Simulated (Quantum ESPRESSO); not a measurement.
# SnO₂ and SnS₂ side by side

SnO₂ and SnS₂ in single layers of one structure, both computed with PBE in Quantum ESPRESSO. They differ in one element alone, O and S, which stand in one column of the periodic table. Each panel has its zero at its own valence-band top.

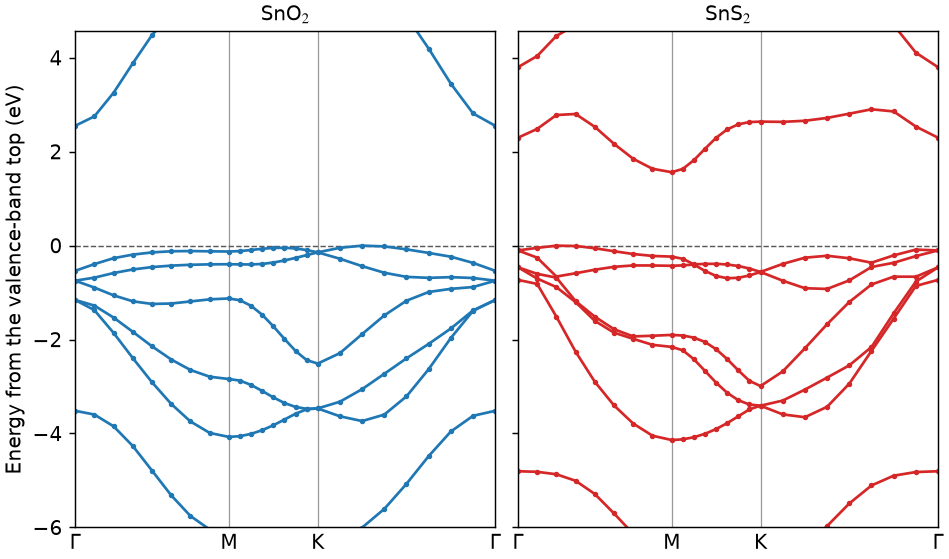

| compound | a (Å) | gap on the path (eV) | kind | valence top | conduction bottom |
| --- | --- | --- | --- | --- | --- |
| SnO₂ | 3.24 | 2.55 | indirect | between K and Γ (about 25 % of the way from K) | Γ |
| SnS₂ | 3.70 | 1.56 | indirect | between Γ and M (about 25 % of the way from Γ) | M |

From SnO₂ to SnS₂ the gap falls, from 2.55 to 1.56 eV. Both gaps are indirect on this path. Spin–orbit coupling is left out, which matters most for the heaviest of them.

Measured cost of this study's runs, whether or not they are used above (Quantum ESPRESSO's pw.x, PBE, 3 atoms, cutoff 84 Ry), all on 4 MPI ranks of Arm Neoverse V1, shared host:

| run | formula | k-mesh | wall time |
| --- | --- | --- | --- |
| SCF | SnO2 | 12×12×1 | 23 s |
| bands at fixed density | SnO2 | – | 7.4 s |
| SCF | SnS2 | 9×9×1 | 26 s |
| bands at fixed density | SnS2 | – | 16 s |

Each time is that of one step. Some steps read the files of earlier runs, which need not all be listed here.

[This study's Quantum ESPRESSO runs used version 7.5.]
